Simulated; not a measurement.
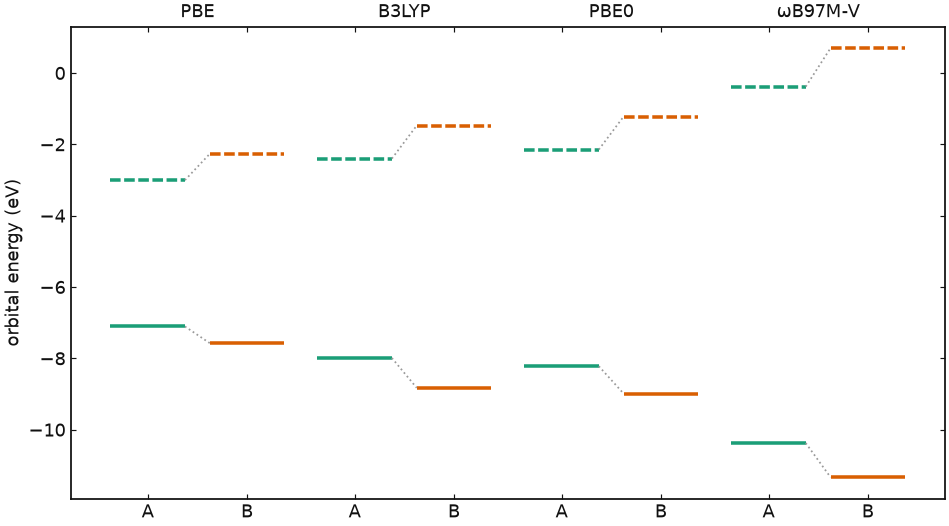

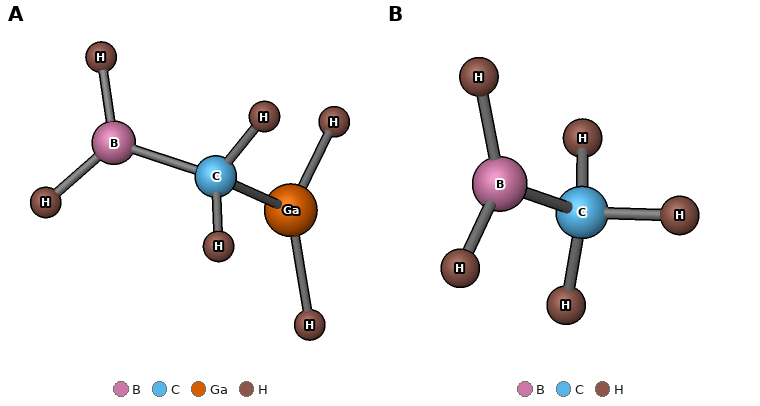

One change: A, CH₆BGa (SMILES B[CH2][GaH2]), becomes B, CH₅B (SMILES BC). GaH₂ on C is replaced by H. HOMO (solid) and LUMO (dashed) computed in def2-TZVPP at PBE0-D4/def2-TZVP geometries, both minima by their frequencies, gas phase. Empty levels above zero depend strongly on the basis.

### What does the change do to HOMO and LUMO?

PBE: the HOMO falls by 0.47 eV, the LUMO rises by 0.74 eV, and the separation goes from 4.10 to 5.31 eV. B3LYP: the HOMO falls by 0.84 eV, the LUMO rises by 0.93 eV, and the separation goes from 5.59 to 7.35 eV. PBE0: the HOMO falls by 0.77 eV, the LUMO rises by 0.93 eV, and the separation goes from 6.07 to 7.77 eV. ωB97M-V: the HOMO falls by 0.96 eV, the LUMO rises by 1.08 eV, and the separation goes from 9.99 to 12.04 eV.

### Do the functionals agree on the effect?

They agree on the direction for both levels; the HOMO shift lies between −0.96 and −0.47 eV and the LUMO shift between 0.74 and 1.08 eV, while the separations themselves differ by up to 6.7 eV between functionals.
